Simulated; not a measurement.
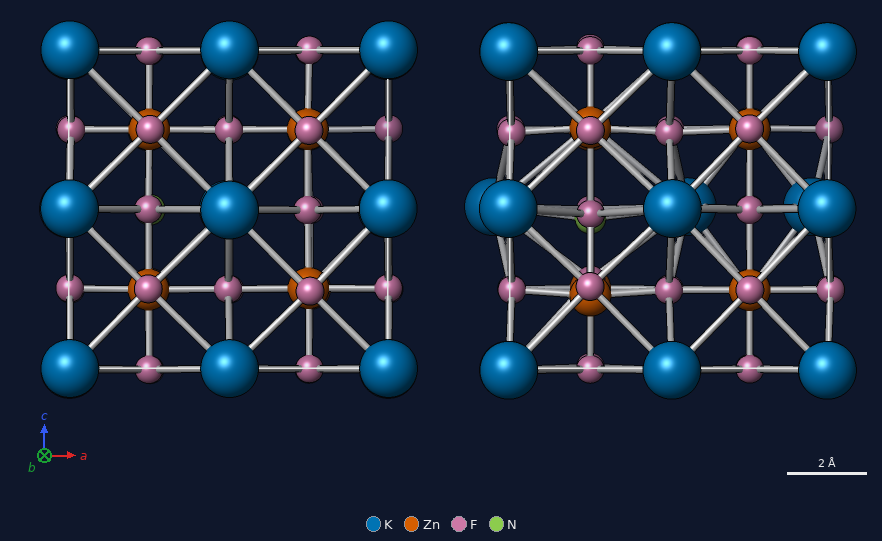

Two geometries of a defect cell of composition K$_{8}$Zn$_{8}$F$_{24}$N (cell charge +1), drawn at one scale. One is the start of a relaxation, the other its converged end. The picture is a ball-and-stick view of the cell of the calculation (origin shifted), seen along the b axis.

Method: DFT, PBEsol, PAW, plane waves. Settings: plane-wave cutoff 420 eV; k-point mesh 1 × 1 × 1; mesh shifted by (0.25, 0.25, 0.25); no spin polarisation; atoms relaxed in a fixed cell; force threshold 0.03 eV/Å; at most 80 steps.

**Which geometry has the lower energy?**

The right one is the relaxed one. After 9 geometry steps the energy has fallen by 3.739 eV per cell of the calculation. Largest force component: 7.9 eV/Å at the start, 0.017 eV/Å at the end. The atom that moves furthest is a K atom (0.47 Å roughly along +a). By element the largest moves are K 0.47 Å, F 0.30 Å, N 0.28 Å, Zn 0.23 Å. The cell doesn't change. Among the contacts that change: K–K 4.041 → 3.173 Å, K–N 1.993 → 2.500 Å, F–N 1.998 → 1.556 Å, K–N 2.072 → 2.501 Å. Bond angles that change, for instance: F–Zn–F 89.5° → 67.7°, F–Zn–F 178.6° → 160.4°, K–F–K 90.5° → 73.3°.

Limits of the set-up: the periodic images lie only 8.1 Å apart, so the values are limited by the cell's size; the cell is charged, on a uniform background, and energies carry no finite-size correction.

Timing: the PBEsol relaxation behind this (41 atoms in its input) needed 41 s (wall time) on 7 threads of Arm Neoverse V2. Command: `dft run in.yaml --threads 7 --pin off --max-ram 13300MiB --runs-dir r --events-out ev --progress --plain`. The host was shared with other jobs. The program was a development build.
